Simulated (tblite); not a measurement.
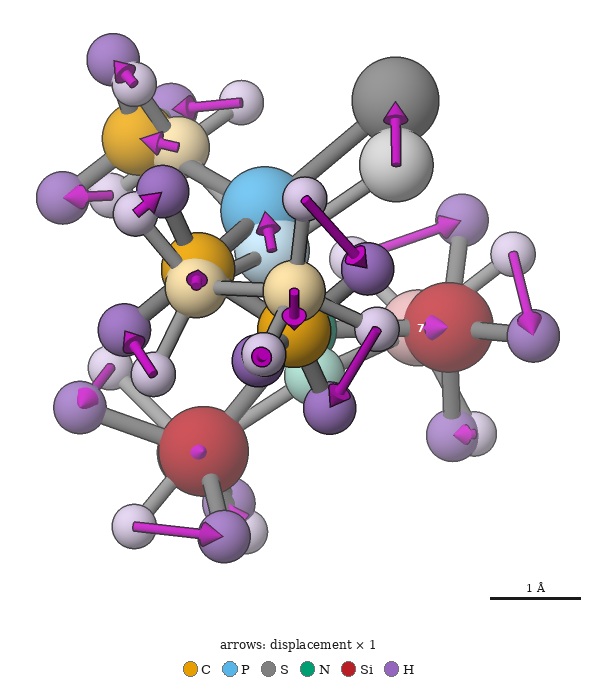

This is a relaxation of C3H14NPSSi2. The starting structure is drawn faded, the final one solid; purple arrows show the displacements, at their true length. The two geometries are superimposed by the best rigid fit.

Style: ball-and-stick. Shown from a free direction.

Method: tblite, GFN2-xTB geometry optimisation, gas phase. 

### Which element moves most?

Hydrogen: up to 1.41 Å, against 0.80 Å for sulfur.

### Describe the change and its energy.

Over 164 geometry steps the energy falls by 199.5 kJ/mol. The largest move after the best rigid fit is that of an H atom, 1.41 Å. Largest moves by element: H 1.41 Å, S 0.80 Å, C 0.64 Å, N 0.59 Å, P 0.50 Å, Si 0.48 Å. Among the contacts that change: P–S 1.748 → 1.937 Å, S–Si 3.181 → 3.224 Å, N–P 1.720 → 1.682 Å, C–H 1.123 → 1.090 Å. Bond angles that change, for instance: Si–N–Si 108.6° → 124.1°, C–P–S 104.5° → 112.2°, C–P–S 105.2° → 112.8°. Groups turn about C–P by about 30°, C–C by about 30°, C–P by about 20°.
